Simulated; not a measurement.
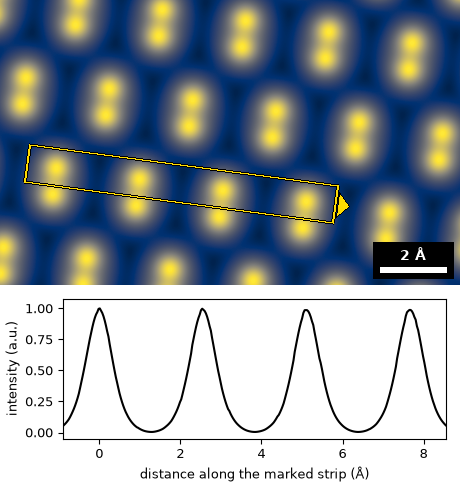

iDPC-like image of Ga (P6_3/mmc, No. 194) along [101]. Simulated as the projected potential of neutral atoms (B = 0.8 Å²) blurred by a 0.50 Å probe, the thin-sample limit of integrated differential phase contrast. The display is stretched by a gamma of 0.65; percentages refer to the linear signal. Structure: the end point of a relaxation at fixed volume with DFT PBE, spin-orbit coupling, plane waves, PAW; the starting structure was generated, so it need not be a known form of this composition.

```xyz
2
Lattice="3.0060 0.0000 0.0000 -1.5030 2.6033 0.0000 0.0000 0.0000 4.8677" Properties=species:S:1:pos:R:3 pbc="T T T"
Ga    0.0000    1.7355    3.6508
Ga    1.5030    0.8678    1.2169
```

The curve is the intensity along the marked strip, in the direction of its arrowhead, with zero distance at the first column. Brightness is counted from the darkest point of the image.

List the columns that the line crosses, with their positions.

Answer.
```
position (Å)  atoms per repeat along the beam  height (% of the highest)
         0.0                             1 Ga                        100
         2.6                             1 Ga                        100
         5.1                             1 Ga                        100
         7.7                             1 Ga                        100
```

Run time: the PBE fixed-volume relaxation with spin-orbit coupling behind this (2 atoms in its input) took 38 s on 4 threads (processor not recorded). The program was a development build.
